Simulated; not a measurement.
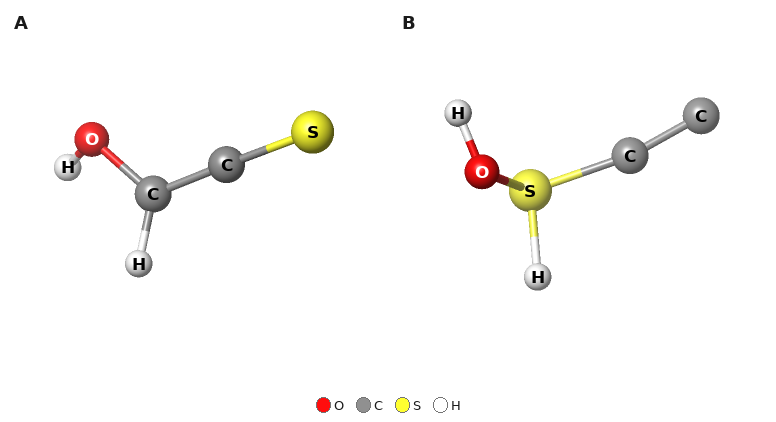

2 stationary structures of one formula. Geometries: PBE0-D4/def2-TZVP. Electronic energies: PBE-D4/def2-TZVPP, without zero-point energy. No frequency run is at hand to confirm each as a minimum.

### Rank them by energy, lowest first.

A is lowest (C1); B lies 340.0 kJ/mol above it (C1).

Give E(B) − E(A) in kJ/mol at these levels too: PBE0-D4/def2-TZVPP; PBE-D4/def2-TZVPP; ωB97M-V/def2-TZVPP; RHF-CCSD(T) (frozen core)/def2-TZVPP; PBE0-D4/def2-TZVP; r2SCAN-D4/def2-TZVPP; B3LYP-D4/def2-TZVPP.

| level | E(B) − E(A) (kJ/mol) |
| --- | --- |
| PBE0-D4/def2-TZVPP | +349.7 |
| PBE-D4/def2-TZVPP | +340.0 |
| ωB97M-V/def2-TZVPP | +339.2 |
| RHF-CCSD(T) (frozen core)/def2-TZVPP | +346.7 |
| PBE0-D4/def2-TZVP | +350.2 |
| r2SCAN-D4/def2-TZVPP | +341.7 |
| B3LYP-D4/def2-TZVPP | +343.4 |

Cost: 14 timed runs behind this (inputs of 6 atoms) took 1.1 to 25 s of wall time each (median 2.5 s), on 2 threads of Arm Neoverse V2. The hosts were shared with other jobs. The program was a development build.
